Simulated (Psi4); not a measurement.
**wB97M-V/cc-pVDZ run of GeH4O2 (SMILES [OH][GeH2][OH])**

Aim: the energy change on altering one bond length of GeH4O2 at wB97M-V/cc-pVDZ, from 2 runs. 

The results are computed with Psi4 1.11.

### 1 Starting point

GeH4O2 has 7 atoms, charge 0, and is taken as a singlet. SMILES: `[OH][GeH2][OH]`. Geometry: relaxed at PBE0-D4/def2-TZVP. This is one conformer, not always the lowest.

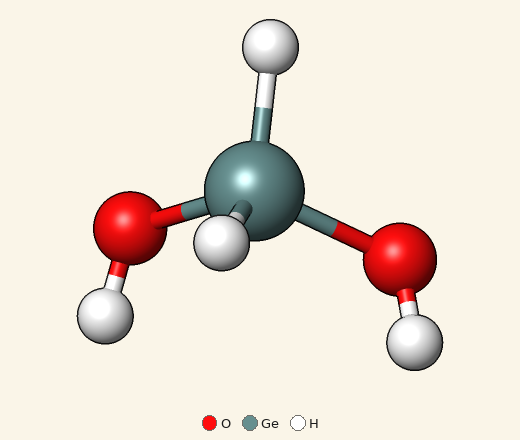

Viewed from a chosen angle; oxygen red, germanium teal, hydrogen white.

### 2 A single-point energy at wB97M-V/cc-pVDZ

The input, geh4o2.xyz:

```xyz
7
GeH4O2
O     -1.491300    -0.416000    -0.173900
Ge     0.023500     0.377000     0.305300
O      1.347400    -0.798900     0.400600
H     -1.634900    -0.418700    -1.122100
H      0.363400     1.460500    -0.739100
H     -0.172500     0.863100     1.737300
H      1.625600    -1.135200    -0.453800
```

The input, run.py:

```python
import psi4

psi4.set_memory('2200 MB')
psi4.set_num_threads(1)
psi4.core.set_output_file('run.log', False)

with open('geh4o2.xyz') as f:
    atoms = ''.join(f.readlines()[2:])
molecule = psi4.geometry('0 1\n' + atoms + 'symmetry c1\nno_reorient\nno_com')

psi4.set_options({
    'reference': 'rks',
    'puream': True,
    'e_convergence': 1e-09,
    'd_convergence': 1e-08,
    'scf_type': 'pk',
    'dft_radial_points': 99,
    'dft_spherical_points': 590,
})

result, w = psi4.energy('wb97m-v/cc-pVDZ', return_wfn=True)
print(f'total energy {result:.8f} hartree = {result * 27.211386:.5f} eV')
```

On the command line:

```
$ python run.py
```

run.log:

```text
[...]
  Running in c1 symmetry.
[...]
  Nuclear repulsion =  219.679499594560724
[...]
  Multiplicity = 1
[...]
  Nalpha       = 26
  Nbeta        = 26
[...]
    Number of basis functions: 75
[...]
   @RKS iter   1: -2229.07854475835029   -3.43076e+00   1.53981e-02 ADIIS/DIIS
[...]
   @RKS iter  12: -2229.69074306676430    1.36424e-12   3.40637e-09 DIIS
[...]
    Orbital Energies [Eh]
    ---------------------
    Doubly Occupied:
       1A   -399.400931     2A    -50.126329     3A    -44.531459
       4A    -44.531299     5A    -44.531105     6A    -19.338180
       7A    -19.337348     8A     -6.444243     9A     -4.579230
      10A     -4.578457    11A     -4.576804    12A     -1.375635
      13A     -1.372387    14A     -1.368152    15A     -1.366386
      16A     -1.366280    17A     -1.113775    18A     -1.093894
      19A     -0.687356    20A     -0.586407    21A     -0.552598
      22A     -0.480005    23A     -0.445930    24A     -0.436817
      25A     -0.401376    26A     -0.395904
[...]
  @RKS Final Energy: -2229.69074306676430
   => Energetics <=
    Nuclear Repulsion Energy =            219.6794995945607241
    One-Electron Energy =               -3541.5362610372781091
    Two-Electron Energy =                1168.3206212611078172
    DFT Exchange-Correlation Energy =     -76.3691492022438325
    Empirical Dispersion Energy =           0.0000000000000000
    VV10 Nonlocal Energy =                  0.2145463170893484
    Total Energy =                      -2229.6907430667642984
[...]
 Multipole Moments:
 ------------------------------------------------------------------------------------
     Multipole            Electronic (a.u.)      Nuclear  (a.u.)        Total (a.u.)
 ------------------------------------------------------------------------------------
 L = 1.  Multiply by 2.5417464519 to convert [e a0] to [Debye]
 Dipole X            :          0.5380785           -0.4112044            0.1268741
 Dipole Y            :         -5.5523980            5.8855520            0.3331540
 Dipole Z            :        -21.7554086           20.7973809           -0.9580277
 Magnitude           :                                                    1.0222063
[...]
```

Standard output:

```text
total energy -2229.69074307 hartree = -60672.97547 eV
```

Run time: 2.4 min. Hardware: 1 thread of AMD EPYC 7R43 (Zen 3), shared host; peak memory 1.4 GiB.

### 3 The distorted shape, same level

The input, job.inp:

```
memory 2200 MB

molecule mol {
  O     -1.376424    -0.413840     0.584632
  Ge     0.138376     0.379160     1.063832
  O      1.462276    -0.796740     1.159132
  H     -1.634900    -0.418700    -1.122100
  H      0.478276     1.462660     0.019432
  H     -0.057624     0.865260     2.495832
  H      1.740476    -1.133040     0.304732
  symmetry c1
}

set globals {
  basis                cc-pVDZ
  reference            rks
  puream               true
  e_convergence        1e-09
  d_convergence        1e-08
  scf_type             pk
  dft_radial_points    99
  dft_spherical_points 590
}

energy('wb97m-v')
print_variables()
```

On the command line:

```
$ psi4 -n 1 job.inp job.out
```

job.out:

```text
[...]
  Running in c1 symmetry.
[...]
  Nuclear repulsion =  216.014853687931975
[...]
  Multiplicity = 1
[...]
  Nalpha       = 26
  Nbeta        = 26
[...]
    Number of basis functions: 75
[...]
   @RKS iter   1: -2228.81750146574359   -3.50680e+00   1.58883e-02 ADIIS/DIIS
[...]
   @RKS iter  15: -2229.54522965986735   -4.09273e-12   3.57978e-09 DIIS
[...]
    Orbital Energies [Eh]
    ---------------------
    Doubly Occupied:
       1A   -399.397697     2A    -50.123233     3A    -44.528344
       4A    -44.528161     5A    -44.528029     6A    -19.371217
       7A    -19.334923     8A     -6.441112     9A     -4.576105
      10A     -4.575289    11A     -4.573699    12A     -1.372438
      13A     -1.369243    14A     -1.365035    15A     -1.363307
      16A     -1.363097    17A     -1.103054    18A     -1.042238
      19A     -0.667305    20A     -0.559697    21A     -0.494672
      22A     -0.474242    23A     -0.437582    24A     -0.420479
      25A     -0.392632    26A     -0.389374
[...]
  @RKS Final Energy: -2229.54522965986735
   => Energetics <=
    Nuclear Repulsion Energy =            216.0148536879319749
    One-Electron Energy =               -3534.4545770322820317
    Two-Electron Energy =                1164.8994528489949971
    DFT Exchange-Correlation Energy =     -76.2193113840122294
    Empirical Dispersion Energy =           0.0000000000000000
    VV10 Nonlocal Energy =                  0.2143522194996910
    Total Energy =                      -2229.5452296598673456
[...]
 Multipole Moments:
 ------------------------------------------------------------------------------------
     Multipole            Electronic (a.u.)      Nuclear  (a.u.)        Total (a.u.)
 ------------------------------------------------------------------------------------
 L = 1.  Multiply by 2.5417464519 to convert [e a0] to [Debye]
 Dipole X            :          0.2871637           -0.1838278            0.1033359
 Dipole Y            :          2.6882368           -2.3500211            0.3382157
 Dipole Z            :          1.7877909           -2.8445749           -1.0567840
 Magnitude           :                                                    1.1143880
[...]
```

Wall time 3.1 min (1 thread of AMD EPYC 7R43 (Zen 3), shared host); peak memory 1.4 GiB.

### 4 What came out

At wB97M-V/cc-pVDZ:

```
                                                         quantity           value
                                        first shape: total energy  -2229.69074 Eh
                                       first shape: dipole moment          2.60 D
                                         first shape: HOMO energy       -10.77 eV
                                         first shape: LUMO energy         2.70 eV
                                       first shape: HOMO–LUMO gap        13.48 eV
                                    distorted shape: total energy  -2229.54523 Eh
                                   distorted shape: dipole moment          2.83 D
                                     distorted shape: HOMO energy       -10.60 eV
                                     distorted shape: LUMO energy        -1.38 eV
                                   distorted shape: HOMO–LUMO gap         9.21 eV
energy change with the O1–H4 bond stretched from 0.959 to 1.726 Å        3.960 eV
```

What this shows: With the O1–H4 bond stretched from 0.959 to 1.726 Å the energy rises by 3.96 eV (91 kcal/mol). The first shape isn't relaxed at this level, so the change isn't measured from a minimum. A restricted reference can't describe the breaking bond well at this length. With no_com the log's rotational constants are taken about the origin, not the centre of mass, so they aren't the molecule's.
